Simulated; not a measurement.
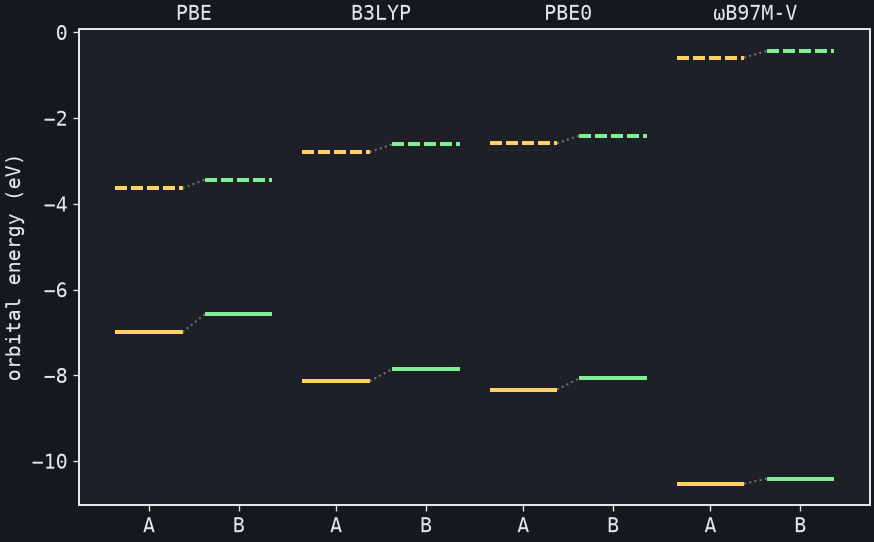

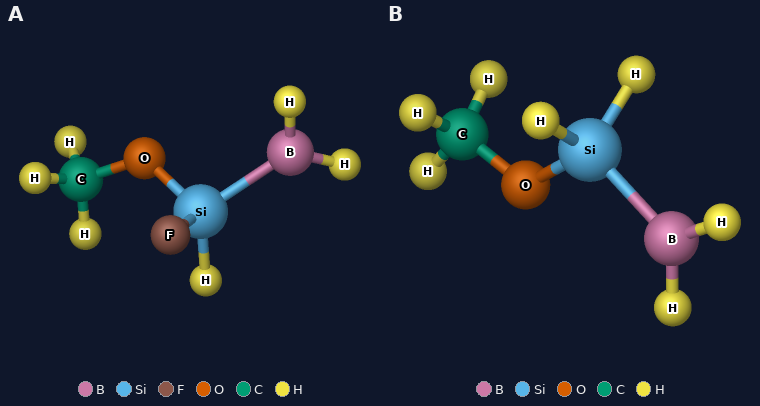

One change: A, CH₆BFOSi (SMILES B[Si@@H](F)OC), becomes B, CH₇BOSi (SMILES B[SiH2]OC). F on Si is replaced by H. HOMO (solid) and LUMO (dashed) computed in def2-TZVPP at PBE0-D4/def2-TZVP geometries, both minima by their frequencies, gas phase.

> What does the change do to HOMO and LUMO?

PBE: the HOMO rises by 0.42 eV, the LUMO rises by 0.20 eV, and the separation goes from 3.36 to 3.14 eV. B3LYP: the HOMO rises by 0.29 eV, the LUMO rises by 0.18 eV, and the separation goes from 5.35 to 5.24 eV. PBE0: the HOMO rises by 0.26 eV, the LUMO rises by 0.18 eV, and the separation goes from 5.74 to 5.66 eV. ωB97M-V: the HOMO rises by 0.12 eV, the LUMO rises by 0.15 eV, and the separation goes from 9.94 to 9.98 eV.

> Do the functionals agree on the effect?

They agree on the direction for both levels; the HOMO shift lies between 0.12 and 0.42 eV and the LUMO shift between 0.15 and 0.20 eV, while the separations themselves differ by up to 6.8 eV between functionals.

Note: one conformer of each flexible molecule.
